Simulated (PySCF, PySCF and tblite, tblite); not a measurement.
# C4H5OS−: a path driven as rotation about a bond, and NMR exchange

How fast is rotation about a bond in C4H5OS− (`C=COC(=C)[S-]`), and when do the exchanging lines merge?

Programs: PySCF 2.14.0 with density-fitted response routines of our own, and tblite 0.8.0. All values are computed, except where a source is named. Atoms count from 0 throughout.

### 1 The starting structure

11 atoms, charge -1, multiplicity 1; geometry from: force field or distance geometry start.

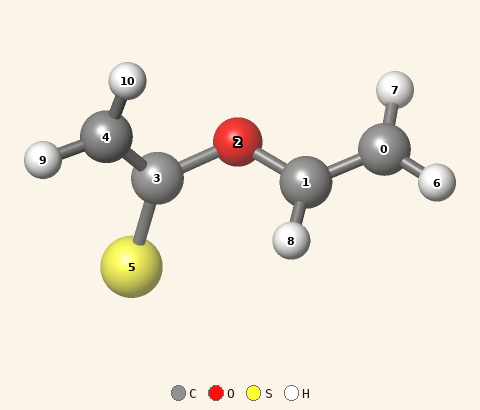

The starting geometry (carbon grey, oxygen red, sulfur yellow, hydrogen white), atoms numbered.

### 2 GFN2-xTB relaxation, start minimum

The job: settings as JSON, then the geometry in Å.

```
{"job": {"xc": "GFN2-xTB", "basis": "xTB", "kind": "relax"}, "charge": -1, "multiplicity": 1}
C      2.320600    -0.032400    -0.150000
C      0.994000    -0.043900    -0.397700
O      0.102300     0.592300     0.428400
C     -1.270400     0.440400     0.141600
C     -1.966400    -0.358000     0.988100
S     -1.919800     1.338900    -1.182400
H      3.000900    -0.530200    -0.818800
H      2.709300     0.510400     0.711900
H      0.548800    -0.552900    -1.231400
H     -3.034200    -0.501100     0.846500
H     -1.479800    -0.860900     1.802700
```

Command:

```bash
OMP_NUM_THREADS=1 python ens_run.py task.json out
```

This one command runs the whole study; its stages follow in the order run.

What it wrote:

```text
step      E/eV     max force
  0    -505.80710    1.553
  1    -505.86014    0.793
  2    -505.87174    0.387
  3    -505.87797    0.249
  4    -505.88141    0.149
  5    -505.88327    0.145
  6    -505.88496    0.129
  7    -505.88683    0.137
  8    -505.88891    0.175
  9    -505.89082    0.176
 10    -505.89253    0.125
 11    -505.89393    0.116
 12    -505.89529    0.105
 13    -505.89693    0.137
 14    -505.89868    0.126
 15    -505.90005    0.102
 16    -505.90117    0.109
 17    -505.90255    0.141
 18    -505.90453    0.202
 19    -505.90714    0.204
 20    -505.91022    0.198
 21    -505.91403    0.274
 22    -505.91964    0.336
 23    -505.92874    0.357
 24    -505.93800    0.416
 25    -505.94371    0.217
 26    -505.94167    0.285
 27    -505.94849    0.136
 28    -505.94963    0.136
 29    -505.95460    0.168
 30    -505.95897    0.213
 31    -505.96632    0.262
 32    -505.97481    0.257
 33    -505.98486    0.213
 34    -505.99212    0.187
 35    -505.98967    0.331
 36    -505.99845    0.162
 37    -506.00061    0.158
 38    -506.00671    0.215
 39    -506.00939    0.235
 40    -506.01319    0.146
 41    -506.01522    0.134
 42    -506.01708    0.138
 43    -506.01915    0.127
 44    -506.02180    0.124
 45    -506.02370    0.103
 46    -506.02457    0.085
 47    -506.02507    0.084
 48    -506.02571    0.071
 49    -506.02690    0.083
 50    -506.02765    0.083
 51    -506.02816    0.067
 52    -506.02883    0.064
 53    -506.02978    0.066
 54    -506.03081    0.079
 55    -506.03154    0.091
 56    -506.03208    0.094
 57    -506.03284    0.094
 58    -506.03374    0.138
 59    -506.03496    0.097
 60    -506.03616    0.075
 61    -506.03718    0.071
 62    -506.03769    0.060
 63    -506.03841    0.069
 64    -506.03900    0.067
 65    -506.03940    0.049
 66    -506.03949    0.034
 67    -506.03964    0.038
 68    -506.03970    0.030
 69    -506.03977    0.019
 70    -506.03985    0.017
 71    -506.03988    0.019
 72    -506.03990    0.020
 73    -506.03993    0.018
 74    -506.03998    0.017
 75    -506.04002    0.018
 76    -506.04006    0.018
 77    -506.04010    0.017
 78    -506.04014    0.019
 79    -506.04018    0.015
 80    -506.04020    0.008
 81    -506.04021    0.006
 82    -506.04021    0.003
```

Hardware: 1 thread of Arm Neoverse V2, shared host.

Relaxing gained 0.233 eV and moved the atoms by 0.62 Å on average (rms).

### 3 Relaxed scan, rotation

The job: settings as JSON, then the geometry in Å.

```
{"job": {"xc": "GFN2-xTB", "basis": "xTB", "coordinate": [["t", [4, 3, 2, 1], 0.5], ["t", [5, 3, 2, 1], 0.5]], "kind": "drive"}, "charge": -1, "multiplicity": 1}
C      2.348951     0.019812    -0.188301
C      1.048294     0.101707    -0.448999
O      0.109396    -0.084315     0.481802
C     -1.251188     0.019762     0.124042
C     -2.103988    -0.187935     1.141806
S     -1.700905     0.378673    -1.474211
H      3.073464     0.176673    -0.966549
H      2.718226    -0.202867     0.798917
H      0.671569     0.326816    -1.446089
H     -3.164696    -0.133160     0.983474
H     -1.743698    -0.412495     2.133040
```

What it wrote:

```text
point  coordinate     E/eV
  0    104.800     -506.03166
  1    119.700     -506.01410
  2    134.600     -505.97803
  3    149.500     -505.93061
  4    164.700     -505.89020
  5    179.800     -505.86336
  6    195.100     -505.86752
  7    210.100     -505.88340
  8    225.000     -505.89404
  9    239.800     -505.88448
 10    254.600     -505.85454
 11    270.000     -505.83526
```

Hardware: 1 thread of Arm Neoverse V2, shared host.

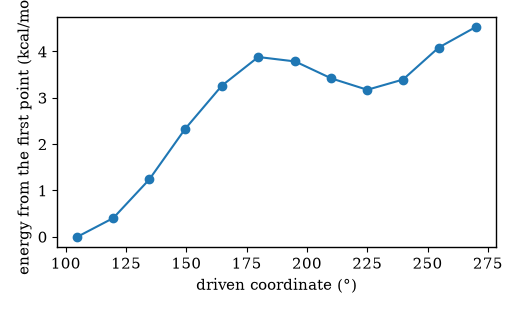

Energy along the scan.

### 4 Nudged elastic band, leg 1

Changed since step 3:

```diff
@@ -1,2 +1,2 @@
-{"job": {"xc": "GFN2-xTB", "basis": "xTB", "coordinate": [["t", [4, 3, 2, 1], 0.5], ["t", [5, 3, 2, 1], 0.5]], "kind": "drive"}, "charge": -1, "multiplicity": 1}
+{"job": {"xc": "GFN2-xTB", "basis": "xTB", "kind": "neb"}, "charge": -1, "multiplicity": 1}
 C      2.348951     0.019812    -0.188301
```

What it wrote:

```text
image   E - E0 / eV
  0       0.0000
  1       0.0255
  2       0.0825
  3       0.1480
  4       0.1806
  5       0.1659
  6       0.1444
```

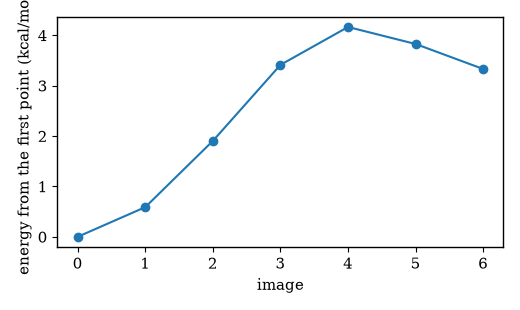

Energy along the band.

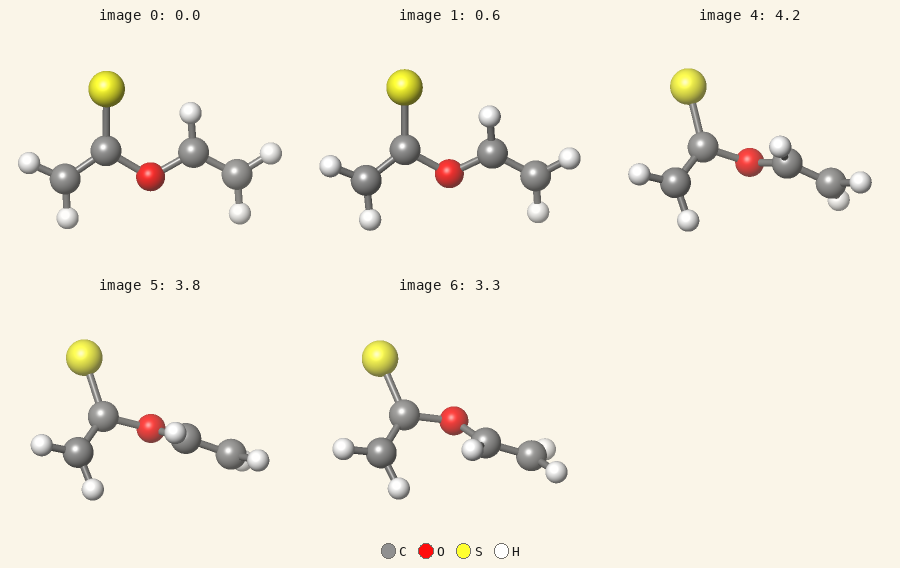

Images along the band, with energies in kcal/mol.

### 5 Saddle search, leg 1

The job: settings as JSON, then the geometry in Å.

```
{"job": {"xc": "GFN2-xTB", "basis": "xTB", "kind": "saddle"}, "charge": -1, "multiplicity": 1}
C      2.250457     0.021402    -0.181540
C      0.944429     0.158882    -0.393874
O      0.058083    -0.806031    -0.149374
C     -1.313754    -0.420254    -0.221554
C     -1.843389     0.096068     0.898614
S     -2.101038    -0.668822    -1.698025
H      2.931989     0.820251    -0.410789
H      2.665107    -0.892607     0.206085
H      0.542944     1.096962    -0.776702
H     -2.879771     0.378424     0.930886
H     -1.255058     0.215726     1.796273
```

What it wrote:

```text
step      E/eV     max force
  0    -505.85964   0.0554
  1    -505.86288   0.0835
  2    -505.86409   0.1530
  3    -505.86389   0.0442
  4    -505.86493   0.0522
  5    -505.86507   0.0122
  6    -505.86507   0.0000
lowest wavenumbers (cm-1): -81.9 89.9 189.4 302.1 398.2 445.6
```

Hardware: 1 thread of Arm Neoverse V2, shared host.

Point group C1; 1 imaginary mode, 82i cm⁻¹, carried by O2, C1, H8, S5. Steps downhill from it reached both ends.

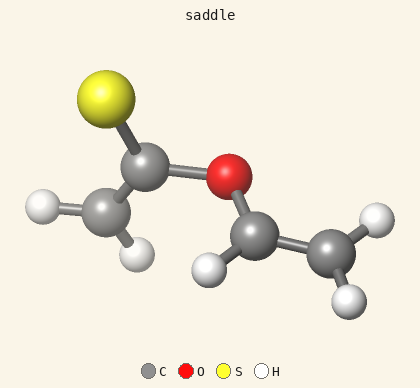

The saddle point.

### 6 Nudged elastic band, leg 2

The job: settings as JSON, then the geometry in Å.

```
{"job": {"xc": "GFN2-xTB", "basis": "xTB", "kind": "neb"}, "charge": -1, "multiplicity": 1}
C      2.236354    -0.003322    -0.074747
C      0.920642     0.188344    -0.131261
O      0.048925    -0.796461    -0.335231
C     -1.327855    -0.507463    -0.200906
C     -1.748837     0.229288     0.841651
S     -2.295266    -1.182948    -1.414512
H      2.908365     0.826175     0.052323
H      2.664789    -0.985036    -0.171467
H      0.501453     1.188892    -0.025580
H     -2.793768     0.449045     0.958182
H     -1.072089     0.588812     1.603497
```

What it wrote:

```text
image   E - E0 / eV
  0       0.0000
  1       0.0117
  2       0.0333
  3       0.0579
  4       0.0454
  5       0.0129
  6       0.0000
```

Hardware: 1 thread of Arm Neoverse V2, shared host.

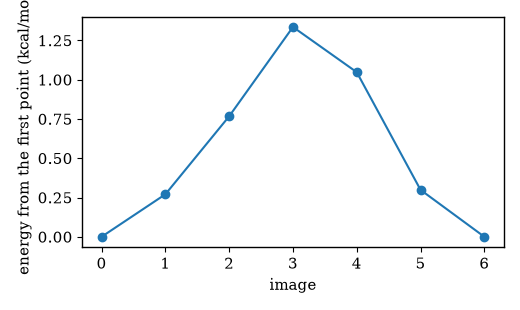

Energy along the band.

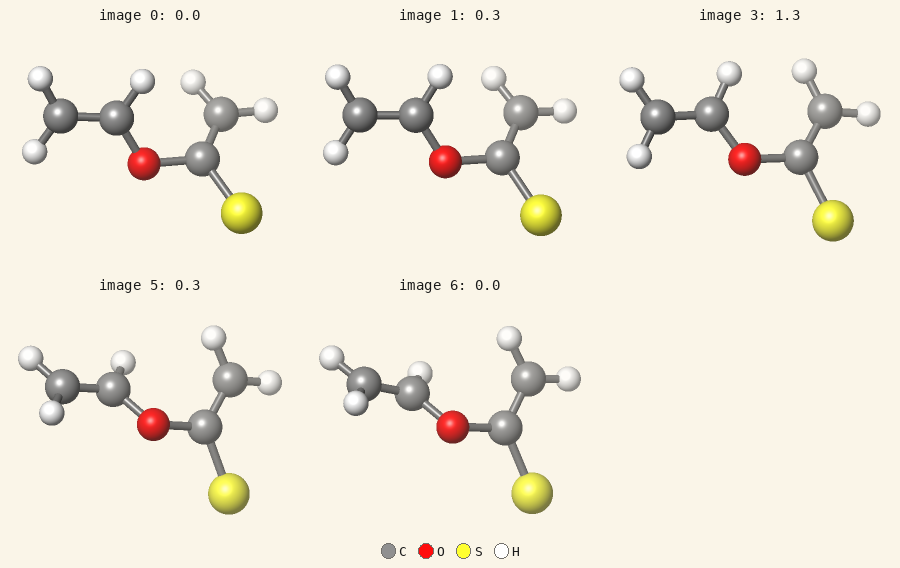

Images along the band, with energies in kcal/mol.

### 7 Saddle search, leg 2

The job: settings as JSON, then the geometry in Å.

```
{"job": {"xc": "GFN2-xTB", "basis": "xTB", "kind": "saddle"}, "charge": -1, "multiplicity": 1}
C      2.273007    -0.020862    -0.272920
C      0.972888     0.152242    -0.040430
O      0.044952    -0.643903    -0.563763
C     -1.326497    -0.502519    -0.290861
C     -1.835436     0.369636     0.595923
S     -2.245112    -1.590239    -1.215484
H      3.003291     0.639809     0.158362
H      2.626499    -0.822232    -0.896306
H      0.640313     0.970303     0.592052
H     -2.900193     0.399157     0.733273
H     -1.253712     1.048608     1.200153
```

What it wrote:

```text
step      E/eV     max force
  0    -505.83791   0.0299
  1    -505.83557   0.0750
  2    -505.83709   0.0220
  3    -505.83587   0.0344
  4    -505.83551   0.0433
  5    -505.83560   0.0037
lowest wavenumbers (cm-1): -113.5 97.7 186.4 345.9 412.2 462.6
```

Point group Cs; 1 imaginary mode, 114i cm⁻¹, carried by H8, C1, O2, H7. Steps downhill from it reached both ends.

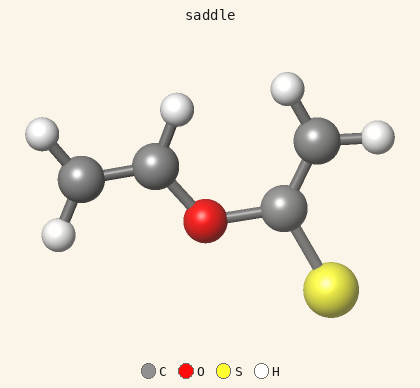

The saddle point.

### 8 Shieldings, start: PBE0/pcSseg-1

The job: settings as JSON, then the geometry in Å.

```
{"job": {"kind": "nmr", "xc": "PBE0", "basis": "pcSseg-1", "pop": false}, "charge": -1, "multiplicity": 1}
C      2.348951     0.019812    -0.188301
C      1.048294     0.101707    -0.448999
O      0.109396    -0.084315     0.481802
C     -1.251188     0.019762     0.124042
C     -2.103988    -0.187935     1.141806
S     -1.700905     0.378673    -1.474211
H      3.073464     0.176673    -0.966549
H      2.718226    -0.202867     0.798917
H      0.671569     0.326816    -1.446089
H     -3.164696    -0.133160     0.983474
H     -1.743698    -0.412495     2.133040
```

What it wrote:

```text
coarse grid: 10160 points
cycle   1  E = -628.2487553072  dE =  8.229e-01  |g| = 6.117e-01  |ddm| = 3.146e+00
cycle   2  E = -628.2424764482  dE =  6.279e-03  |g| = 7.010e-01  |ddm| = 1.322e+00
cycle   3  E = -628.3413575696  dE = -9.888e-02  |g| = 1.159e-01  |ddm| = 5.939e-01
cycle   4  E = -628.3444712078  dE = -3.114e-03  |g| = 2.812e-02  |ddm| = 1.488e-01
cycle   5  E = -628.3446195279  dE = -1.483e-04  |g| = 7.207e-03  |ddm| = 3.171e-02
cycle   6  E = -628.3446285055  dE = -8.978e-06  |g| = 4.060e-03  |ddm| = 1.035e-02
cycle   7  E = -628.3446330808  dE = -4.575e-06  |g| = 5.034e-04  |ddm| = 4.532e-03
final grid: 94648 points
cycle   8  E = -628.3941469035  dE = -1.752e-05  |g| = 1.070e-02  |ddm| = 2.387e-02
cycle   9  E = -628.3941201717  dE =  2.673e-05  |g| = 1.571e-02  |ddm| = 1.913e-02
cycle  10  E = -628.3941699842  dE = -4.981e-05  |g| = 1.329e-03  |ddm| = 1.210e-02
cycle  11  E = -628.3941703591  dE = -3.749e-07  |g| = 3.394e-04  |ddm| = 1.363e-03
cycle  12  E = -628.3941703869  dE = -2.779e-08  |g| = 1.213e-04  |ddm| = 5.279e-04
cycle  13  E = -628.3941703905  dE = -3.634e-09  |g| = 2.797e-05  |ddm| = 1.291e-04
cycle  14  E = -628.3941703907  dE = -2.044e-10  |g| = 5.122e-06  |ddm| = 3.837e-05
converged SCF energy = -628.3941703907

GIAO shielding tensors (ppm)
atom      isotropic    diamagn.    paramagn.     s11        s22        s33       span
  0 C      111.733     255.393    -143.660     25.778    147.740    161.683    135.905
  1 C       25.613     251.973    -226.360    -83.374     33.792    126.421    209.795
  2 O       97.235     400.481    -303.245      0.735     38.683    252.288    251.552
  3 C        1.866     250.971    -249.105   -113.254     52.505     66.347    179.601
  4 C      110.176     253.798    -143.622     27.665    140.127    162.737    135.071
  5 S      587.496    1057.998    -470.501    407.696    652.498    702.295    294.599
  6 H       28.566      30.516      -1.950     26.583     27.152     31.962      5.379
  7 H       28.065      32.160      -4.095     25.296     26.115     32.784      7.487
  8 H       22.549      30.304      -7.755     17.760     17.804     32.083     14.323
  9 H       28.059      31.195      -3.136     24.353     27.343     32.481      8.127
 10 H       27.972      32.787      -4.815     24.150     25.563     34.202     10.052
```

Wall time 8.2 s (1 thread of Arm Neoverse V2, shared host); peak memory 0.61 GiB.

In short: HOMO -0.39 eV, LUMO 4.74 eV.

### 9 Shieldings, saddle of leg 2: PBE0/pcSseg-1

The job: settings as JSON, then the geometry in Å.

```
{"job": {"kind": "nmr", "xc": "PBE0", "basis": "pcSseg-1", "pop": false}, "charge": -1, "multiplicity": 1}
C      2.272864    -0.011891    -0.286947
C      0.978193     0.124490    -0.006377
O      0.044209    -0.638053    -0.567825
C     -1.326442    -0.506587    -0.285470
C     -1.841735     0.394240     0.568492
S     -2.237149    -1.635816    -1.167302
H      3.007440     0.618005     0.181788
H      2.618937    -0.752166    -0.985825
H      0.656172     0.880682     0.703939
H     -2.905531     0.413096     0.714936
H     -1.266959     1.113999     1.130590
```

What it wrote:

```text
coarse grid: 10160 points
cycle   1  E = -628.2266155065  dE =  8.419e-01  |g| = 6.343e-01  |ddm| = 3.130e+00
cycle   2  E = -628.2128068370  dE =  1.381e-02  |g| = 7.422e-01  |ddm| = 1.539e+00
cycle   3  E = -628.3283694632  dE = -1.156e-01  |g| = 1.269e-01  |ddm| = 8.003e-01
cycle   4  E = -628.3315912802  dE = -3.222e-03  |g| = 3.350e-02  |ddm| = 1.232e-01
cycle   5  E = -628.3317722420  dE = -1.810e-04  |g| = 1.546e-02  |ddm| = 3.992e-02
cycle   6  E = -628.3318344899  dE = -6.225e-05  |g| = 3.663e-03  |ddm| = 1.838e-02
cycle   7  E = -628.3318370252  dE = -2.535e-06  |g| = 1.716e-03  |ddm| = 5.376e-03
final grid: 94648 points
cycle   8  E = -628.3818308056  dE = -1.279e-05  |g| = 1.164e-02  |ddm| = 2.478e-02
cycle   9  E = -628.3817858903  dE =  4.492e-05  |g| = 1.804e-02  |ddm| = 2.621e-02
cycle  10  E = -628.3818608240  dE = -7.493e-05  |g| = 1.344e-03  |ddm| = 1.778e-02
cycle  11  E = -628.3818612587  dE = -4.347e-07  |g| = 3.674e-04  |ddm| = 1.610e-03
cycle  12  E = -628.3818612902  dE = -3.156e-08  |g| = 1.300e-04  |ddm| = 5.620e-04
cycle  13  E = -628.3818612942  dE = -4.004e-09  |g| = 3.437e-05  |ddm| = 1.398e-04
cycle  14  E = -628.3818612945  dE = -2.603e-10  |g| = 1.148e-05  |ddm| = 3.625e-05
converged SCF energy = -628.3818612945

GIAO shielding tensors (ppm)
atom      isotropic    diamagn.    paramagn.     s11        s22        s33       span
  0 C      106.313     255.061    -148.748     17.342    139.927    161.670    144.328
  1 C       31.022     254.064    -223.042    -73.326     49.974    116.416    189.742
  2 O       98.937     398.507    -299.570      7.387     56.396    233.028    225.641
  3 C       -0.341     247.244    -247.585   -120.052     52.250     66.780    186.831
  4 C      126.352     255.975    -129.623     47.436    161.700    169.920    122.484
  5 S      490.244    1057.046    -566.801    346.055    441.463    683.215    337.159
  6 H       28.525      30.990      -2.466     26.911     26.988     31.675      4.764
  7 H       27.894      31.425      -3.531     25.695     25.848     32.139      6.443
  8 H       24.844      33.513      -8.669     22.221     23.057     29.253      7.033
  9 H       27.977      31.070      -3.093     23.861     28.586     31.484      7.623
 10 H       28.319      34.078      -5.759     24.883     24.958     35.115     10.232
```

Run time: 8 s. Hardware: 1 thread of Arm Neoverse V2, shared host; peak memory 0.66 GiB.

In short: HOMO -0.20 eV, LUMO 4.20 eV.

### 10 Shieldings, end: PBE0/pcSseg-1

The job: settings as JSON, then the geometry in Å.

```
{"job": {"kind": "nmr", "xc": "PBE0", "basis": "pcSseg-1", "pop": false}, "charge": -1, "multiplicity": 1}
C      2.222062     0.092800    -0.189437
C      0.959237    -0.091915     0.187496
O      0.009856    -0.530812    -0.635417
C     -1.327441    -0.520206    -0.178663
C     -1.791961     0.556117     0.479152
S     -2.198613    -1.918675    -0.566394
H      2.966423     0.410646     0.518142
H      2.537369    -0.086716    -1.201765
H      0.654305     0.100590     1.215985
H     -2.808777     0.578162     0.824655
H     -1.185330     1.434283     0.647836
```

What it wrote:

```text
coarse grid: 10160 points
cycle   1  E = -628.2332366397  dE =  8.296e-01  |g| = 6.291e-01  |ddm| = 3.133e+00
cycle   2  E = -628.2218362789  dE =  1.140e-02  |g| = 7.390e-01  |ddm| = 1.483e+00
cycle   3  E = -628.3326339209  dE = -1.108e-01  |g| = 1.264e-01  |ddm| = 7.288e-01
cycle   4  E = -628.3357483977  dE = -3.114e-03  |g| = 3.198e-02  |ddm| = 1.190e-01
cycle   5  E = -628.3358759051  dE = -1.275e-04  |g| = 1.678e-02  |ddm| = 3.581e-02
cycle   6  E = -628.3359470671  dE = -7.116e-05  |g| = 3.361e-03  |ddm| = 1.845e-02
cycle   7  E = -628.3359493186  dE = -2.251e-06  |g| = 1.328e-03  |ddm| = 4.952e-03
final grid: 94648 points
cycle   8  E = -628.3858981248  dE = -1.660e-05  |g| = 1.208e-02  |ddm| = 2.914e-02
cycle   9  E = -628.3858499377  dE =  4.819e-05  |g| = 1.886e-02  |ddm| = 2.717e-02
cycle  10  E = -628.3859299856  dE = -8.005e-05  |g| = 1.471e-03  |ddm| = 1.824e-02
cycle  11  E = -628.3859304862  dE = -5.006e-07  |g| = 4.005e-04  |ddm| = 1.675e-03
cycle  12  E = -628.3859305240  dE = -3.775e-08  |g| = 1.449e-04  |ddm| = 6.570e-04
cycle  13  E = -628.3859305291  dE = -5.105e-09  |g| = 3.680e-05  |ddm| = 1.625e-04
cycle  14  E = -628.3859305293  dE = -2.924e-10  |g| = 1.274e-05  |ddm| = 4.102e-05
converged SCF energy = -628.3859305293

GIAO shielding tensors (ppm)
atom      isotropic    diamagn.    paramagn.     s11        s22        s33       span
  0 C      107.943     255.723    -147.780     17.733    143.380    162.716    144.983
  1 C       23.619     253.898    -230.278    -80.686     53.168     98.376    179.062
  2 O       87.387     399.785    -312.399     17.604     53.322    191.234    173.630
  3 C       -8.954     248.911    -257.865   -126.275     34.390     65.022    191.297
  4 C      112.708     255.255    -142.547     33.691    143.322    161.113    127.422
  5 S      510.120    1057.070    -546.950    355.079    499.846    675.434    320.355
  6 H       28.587      31.133      -2.546     26.477     27.288     31.996      5.519
  7 H       28.065      31.894      -3.830     25.508     26.288     32.398      6.891
  8 H       24.837      32.582      -7.745     22.532     23.138     28.841      6.310
  9 H       28.056      31.190      -3.135     24.804     27.995     31.368      6.564
 10 H       28.344      33.553      -5.209     24.280     25.956     34.797     10.518
```

It took 8.1 s on 1 thread of Arm Neoverse V2, shared host; peak memory 0.66 GiB.

In short: HOMO -0.28 eV, LUMO 4.50 eV.

[end of part 1 of 3]
